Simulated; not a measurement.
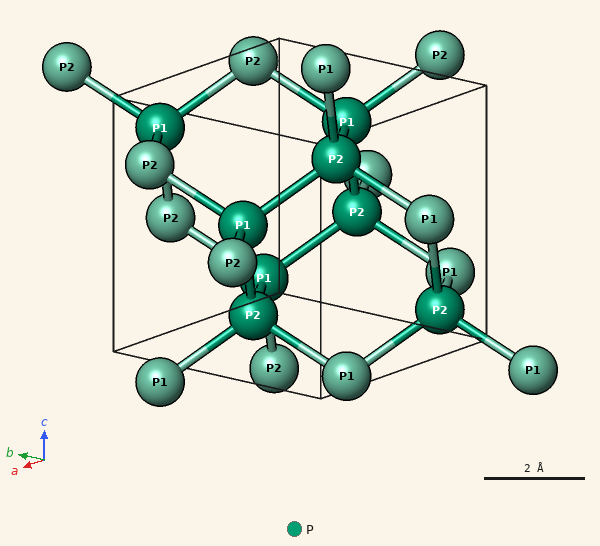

Figure 1. The structure (ball-and-stick view of the cell 4 times as large as that of the calculation, set on its symmetry axes, seen at an oblique angle; neighbours outside the cell are drawn fainter; atoms are numbered from 1 in the order of the input). Near neighbours in the crystal (not all of them lie inside the picture): P has 4 P at 2.30 Å.

## Single-point calculation, with input and output: P

The run: single-point calculation of P (Fd-3m, 2 atoms in the cell). Method and program: DFT, PBE, norm-conserving pseudopotentials, the program's default files, scalar-relativistic.

The structure was built on a prototype by a generator; it need not be a known phase. It belongs to a series of runs on one base structure; here: shortest bond scaled by 1, norm-conserving files.

## Input
```yaml
crystal:
  lattice:
    - [0.0, 2.656646423, 2.656646423]
    - [2.656646423, 0.0, 2.656646423]
    - [2.656646423, 2.656646423, 0.0]
  atoms:
    - { symbol: P, position: [-0.125, -0.125, -0.125] }
    - { symbol: P, position: [0.125, 0.125, 0.125] }
kpoints:
  mp_grid: { grid: [10, 10, 10] }
scf:
  occupations: { method: fermi_dirac, width: 0.05 }
hamiltonian:
  xc: pbe
  pseudopotentials: { kind: nc }
output:
  forces: true
  stress: true
  eigenvalues: true
  efg: { contact_densities: true }
  populations: true
```

Launch command:
```bash
dft run input.yaml --threads 1 --pin off --max-ram 2048MiB --backend cpu --events-out ev --progress --plain --runs-dir out
```

## Output
```
Error: output.efg without hamiltonian.pseudopotentials.kind: paw|paw_fr|all_electron or hamiltonian.pseudopotentials.kind: all_electron — the all-electron EFG reconstruction needs the PAW one-centre densities; drop the efg request, or set kind: paw (paw_fr under spin-orbit coupling) (under a functional that reads the kinetic-energy density, kind: paw is refused in some combinations and carries risks of its own in the rest: see hamiltonian.xc for the refusals and hamiltonian.pseudopotentials.kind for the risks, both in the input reference; kind: paw is refused beside gw.static_remainder)
```

## What the run reported

- outcome: refused by the program
- space group (tolerance 0.01 Å): Fd-3m (227)
- hardware: 1 thread of AMD EPYC (Zen 3), 16 GiB of memory available, shared host

## Diagnosis

The program refused the input: “output.efg without hamiltonian.pseudopotentials.kind: paw|paw_fr|all_electron or hamiltonian.pseudopotentials.kind: all_electron — the all-electron EFG reconstruction needs the PAW one-centre densities …”

Run time: the run behind this (2 atoms in its input) lasted 0.03 s of wall time on one thread of AMD EPYC 7R13 (Zen 3). The machine was shared, and the program was a development build.
